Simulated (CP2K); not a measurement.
# Thioanisole: bond lengths and angles

Thioanisole (C₇H₈S), its geometry optimised with PBE in CP2K. Hydrogen atoms carry no label.

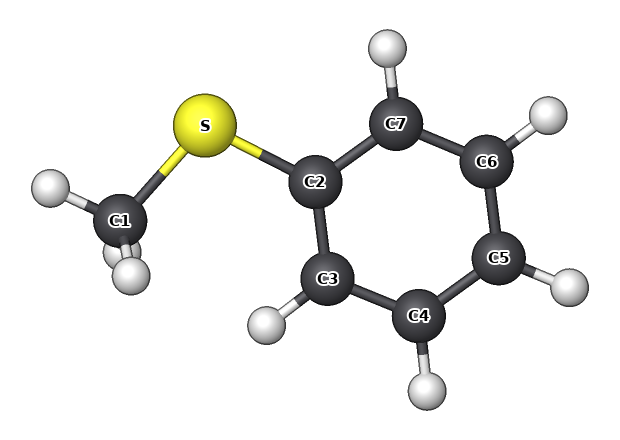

All atoms other than hydrogen lie in one plane, to within 0.02 Å. Among the bonds without hydrogen the shortest is a C–C bond with 1.393 Å, the longest a C–S bond with 1.806 Å. The six bonds of the carbon ring measure 1.393–1.409 Å, between a single bond (about 1.54 Å) and a double bond (about 1.34 Å), as usual in a benzene ring.

| bond | length (Å) |
| --- | --- |
| C1–S | 1.806 |
| S–C2 | 1.765 |
| C2–C3 | 1.404 |
| C2–C7 | 1.409 |
| C3–C4 | 1.400 |
| C4–C5 | 1.396 |
| C5–C6 | 1.401 |
| C6–C7 | 1.393 |

```
   angle  degrees
 C1–S–C2    103.6
 S–C2–C3    124.9
 S–C2–C7    116.0
C3–C2–C7    119.1
C2–C3–C4    120.0
C3–C4–C5    120.8
C4–C5–C6    119.2
C5–C6–C7    120.5
C2–C7–C6    120.4
```

Measured cost: 22 min on 2 threads of Arm Neoverse V1, shared host (CP2K, relaxation, PBE, C7H8S, 16 atoms, basis TZV2P-MOLOPT).
